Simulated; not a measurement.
## How methods differ on AlH2OF (SMILES [OH][AlH][F])

The species is AlH2OF (5 atoms), meant as a singlet with charge 0. As SMILES, `[OH][AlH][F]`. Geometry: a GFN2-xTB relaxation, a rough one for these elements and not checked as a minimum. This is one conformer, not always the lowest.

```xyz
5

O    -1.0217    0.3258   -0.3273
Al    0.4730   -0.1391    0.1441
F     0.7788   -1.5669    0.9121
H    -1.8711    0.6287   -0.6143
H     1.6411    0.7515   -0.1146
```

Quantity: the energy change with the O1–Al2 bond stretched from 1.635 to 2.043 Å, in eV. The values are calculated.

```
                        level                    kind  program  value (eV)  less FCI/STO-3G  CPU time (all runs)
       HF/STO-3G (restricted)            Hartree–Fock  unnamed        2.91            +0.11               0.18 s
   r2SCAN/STO-3G (restricted)                meta-GGA  unnamed        2.51            -0.29                4.6 s
CAM-B3LYP/STO-3G (restricted)  range-separated hybrid  unnamed        2.66            -0.14                2.3 s
  wB97M-V/STO-3G (restricted)  range-separated hybrid  unnamed        2.65            -0.15                 36 s
      MP2/STO-3G (restricted)     perturbation theory  unnamed        2.90            +0.10               0.18 s
  BCCD(T)/STO-3G (restricted)   coupled cluster or CI  unnamed        2.81            +0.01               0.35 s
  CCSD(T)/STO-3G (restricted)   coupled cluster or CI  unnamed        2.81            +0.01               0.29 s
                   FCI/STO-3G      exact in the basis  unnamed        2.80             0.00                 34 s
```

FCI/STO-3G is exact within its basis and frozen core, so for wave-function methods in that basis the difference is their error; functionals converge differently with the basis, so for them it is only a difference. The first shape isn't each level's own minimum. The values span 2.51 to 2.91 eV. All rows use very small basis sets, so none should be taken for the real molecule's value. Times are those of the runs behind each value, whatever else they computed, on shared processors: orders of magnitude only.

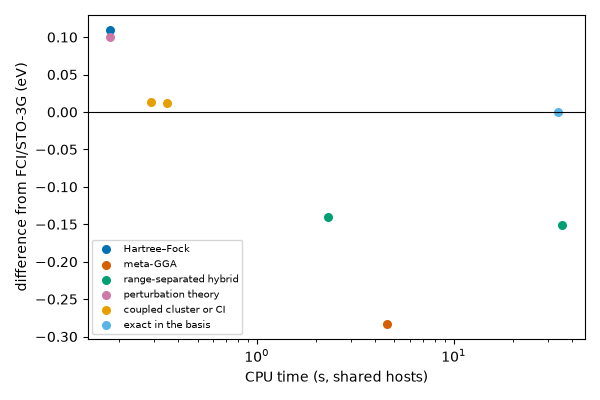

Difference from FCI/STO-3G against processor time, one point a level.

Run times: 16 timed runs behind this (inputs of 5 atoms) needed 0.1 to 19 s of wall time each (median 0.65 s), on one thread of Arm Neoverse V2. Launch command of the longest: `dft run job.yaml --threads 1 --pin off --max-ram 2610MiB --events-out events.jsonl --progress --plain --runs-dir runs`. The hosts were shared with other jobs. The program was a development build.
